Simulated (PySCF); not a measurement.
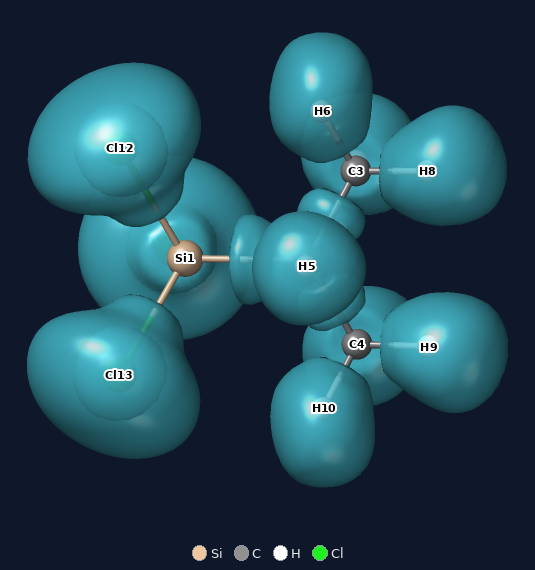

The picture shows: C$_{3}$H$_{7}$Cl$_{3}$Si (SMILES CC(C)[Si](Cl)(Cl)Cl). Isosurface of the ELF at 0.75 (cyan), seen across its widest extent. Core shells and regions of very low density are left out.

Geometry: PBE0-D3(BJ)/def2-SVP.

The calculation used PBE0/pcSseg-1, SCF density, gas phase, non-relativistic (PySCF).

Input

```
{"job": {"kind": "nmr", "xc": "PBE0", "basis": "pcSseg-1"}, "charge": 0, "multiplicity": 1}
Si     0.177298     0.340040    -1.566871
C      0.170969     0.313820     0.300937
C      0.975710    -0.871174     0.834966
C     -1.254026     0.350786     0.851825
H      0.688531     1.252032     0.577376
H      2.009073    -0.869675     0.457894
H      0.511508    -1.827157     0.545319
H      1.015381    -0.840960     1.935401
H     -1.236561     0.396997     1.952305
H     -1.814259     1.223713     0.485217
H     -1.811232    -0.554940     0.564627
Cl     2.102497     0.366496    -2.282610
Cl    -0.793054     2.003039    -2.288797
Cl    -0.761245    -1.326837    -2.324378
```

Command:

```sh
OMP_NUM_THREADS=1 python probes_run.py task.json out
```

**Identify the bonds, lone pairs and shells in this picture.**

The ELF exceeds this value in two regions between bonded C–C atoms (shared pairs), one region between bonded C–Si atoms (shared pairs), seven regions around hydrogen nuclei and three regions on Cl in which the atom's valence shell and bonds are merged.

Values along some short contacts:
C–C (1.53 Å): the ELF peaks at about 0.95 between the atoms; a shared electron pair. C–Si (1.87 Å): the ELF peaks at about 0.95 between the atoms (a shared electron pair).

The PBE0/pcSseg-1 NMR shielding run behind this (14 atoms in its input) took 32 s of wall time on one thread of Arm Neoverse V1, with a peak memory of 1.1 GiB. The host was shared with other jobs.
